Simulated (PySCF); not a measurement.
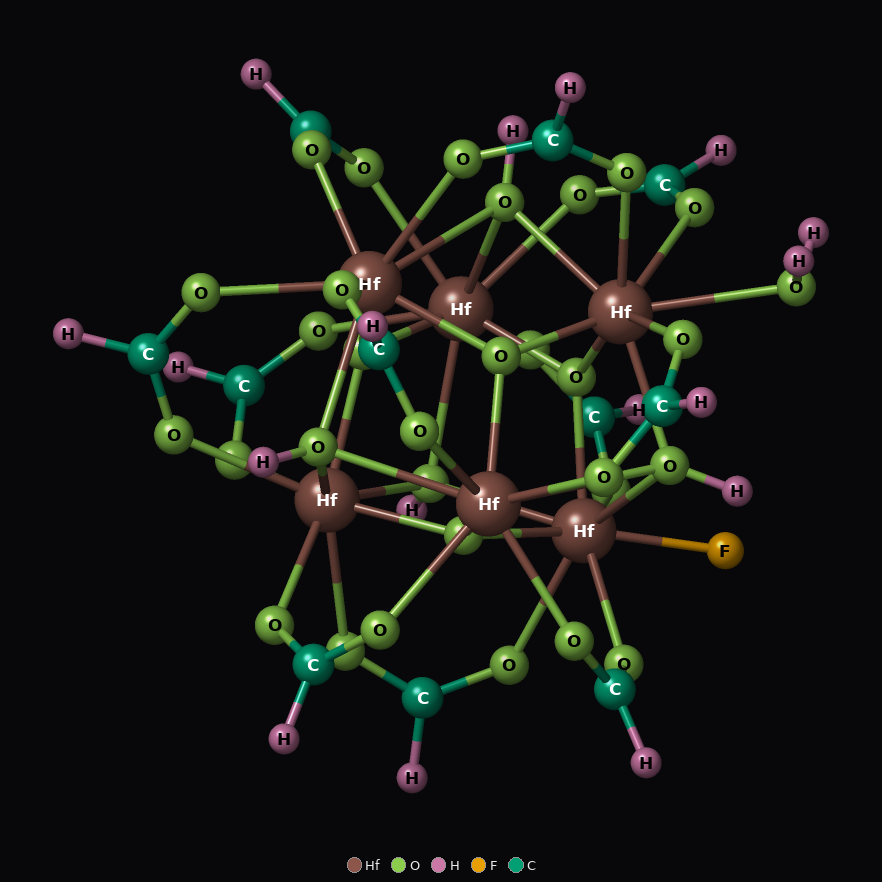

Charge 0, singlet. The computed structure is the end point of a GFN2-xTB optimisation. No frequency run is at hand to confirm it as a minimum. Level of theory: PBE0/def2-SVP, gas phase, core potentials on Hf (PySCF 2.14.0). Excitations: vertical, Tamm–Dancoff approximation.

Question: Estimate the lowest vertical singlet excitation.

Answer: 5.71 eV.

Question: Give the mean static polarisability at this level.

Answer: 374.2 bohr³.

Question: Give the HOMO–LUMO gap at this level.

Answer: 6.82 eV.

Question: What is the dipole moment?

Answer: 3.75 D.

The geometry is semi-empirical. Around Hf such bond lengths and angles can be off by a tenth of an ångström or more and by several degrees, and values that hang on the shape move with them.

Time and hardware: the PySCF run behind this (66 atoms in its input) needed 4.3 min (wall time) on 8 threads of Intel Xeon Platinum 8259CL, with a peak memory of 8.4 GiB. The host was shared, so the time is rough.
